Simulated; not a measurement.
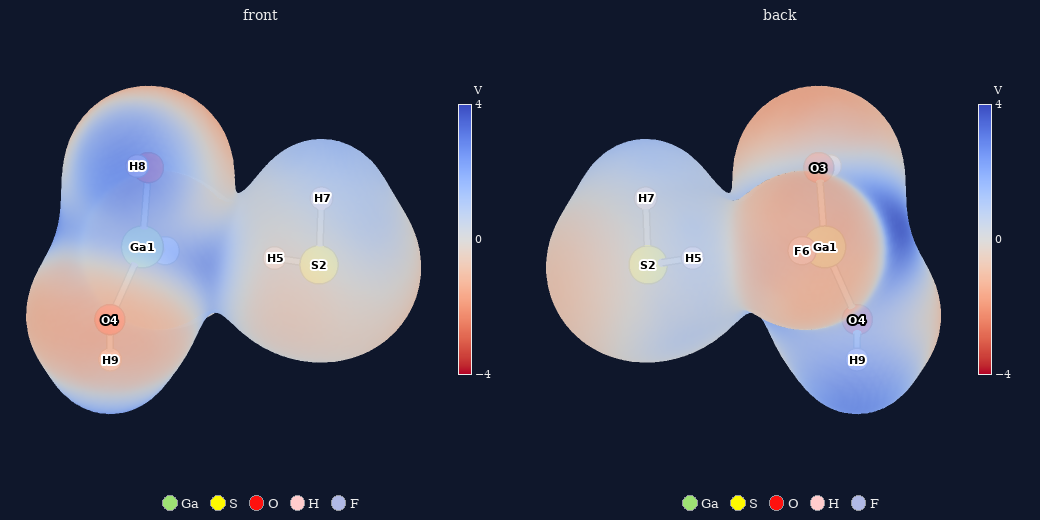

Figure 1: FGaH$_{2}$O$_{2}$···H$_{2}$S. The electrostatic potential painted on the density surface at 0.002 e/bohr³, seen from the front and from behind; the colour scale runs from red (negative) to blue (positive).

Not at a stationary point (largest force 0.8 eV/Å).

Theory: RKS BHLYP-D4/def2-SVP.

```xyz
9

Ga   -0.0338   -0.8342    0.5265
S     0.0062    1.9506   -1.6912
O    -0.2518    0.1287    1.9740
O     1.3435   -1.8750    0.2103
H    -0.9836    1.0288   -1.6870
F    -1.3799   -0.8333   -0.6220
H    -0.5253    2.6273   -0.6631
H     0.4855    0.1417    2.5785
H     1.3390   -2.3347   -0.6258
```

### Describe the electrostatic potential map.

The most negative region (about −1.5 V) lies over O3, the most positive (about +3.3 V) over Ga1. O3 is a likely acceptor of a hydrogen bond.

The BHLYP-D4/def2-SVP relaxation behind this (9 atoms in its input) took 36 s on 2 threads of Arm Neoverse V1, with a peak memory of 0.28 GiB. The host was shared, so the time is rough. The program was a development build.
